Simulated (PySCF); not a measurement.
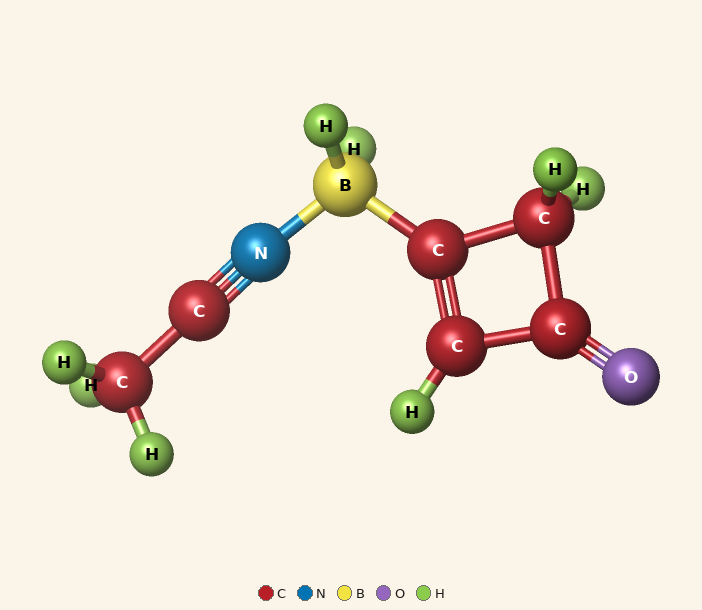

Rendered structure (ball-and-stick style). Multiple sticks mark multiple bonds (one Kekulé form).

The geometry was computed by an optimisation with GFN2-xTB. No frequency run is at hand to confirm it as a minimum.

Question: What is the molecular formula?

Answer: C₆H₈BNO, 17 atoms: 6 carbon, 8 hydrogen, 1 boron, 1 nitrogen and 1 oxygen.

Question: Give a SMILES string for it.

Answer: CC#[N+][BH2-]C1=CC(=O)C1

Run time: the TDDFT CAM-B3LYP/def2-SVPD run behind this (17 atoms in its input) took 2.3 min on one thread of Intel Xeon at 2.7 GHz, with a peak memory of 1.1 GiB. The host was shared with other jobs.
